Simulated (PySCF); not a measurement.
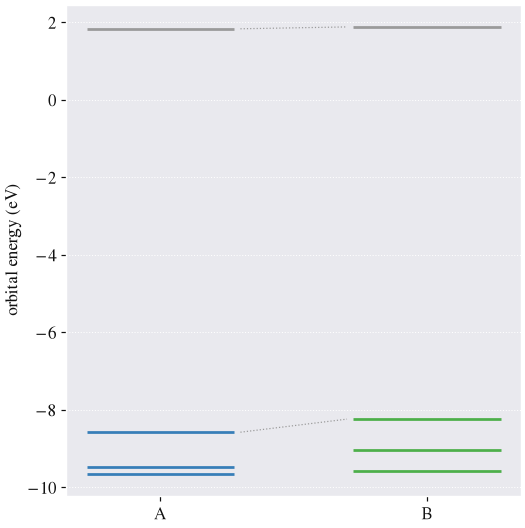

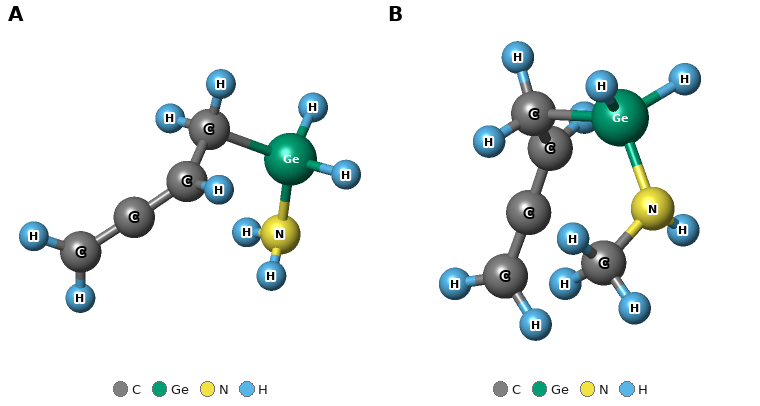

Related molecules: A is C₄H₉GeN, SMILES C=C=C[CH2][GeH2][NH2], singlet; B is C₅H₁₁GeN, SMILES C=C=C[CH2][GeH2][NH]C, singlet. Frontier orbital energies, ωB97X-D/def2-SVPD in PySCF 2.14.0, at a GFN2-xTB geometry (no frequency check); drawn are at most three filled levels and, in grey, the LUMO with any level within 0.03 eV of it; dotted lines join the HOMOs and the LUMOs.

**What does the change do to the frontier levels?**

From A to B the HOMO rises by 0.34 eV and the LUMO hardly moves, so the separation goes from 10.41 to 10.12 eV.

Limits of at least one run: empty levels above zero depend strongly on the basis; one conformer of a flexible molecule; the tight-binding geometry is rougher than a DFT one and adds to the error.

Timing: of two timed runs behind this (TDDFT wB97X-D/def2-SVPD; inputs of 15 to 18 atoms), the shorter took 75 s of wall time and the longer 86 s, on one thread of Arm Neoverse V1. The hosts were shared with other jobs, which can slow a run.
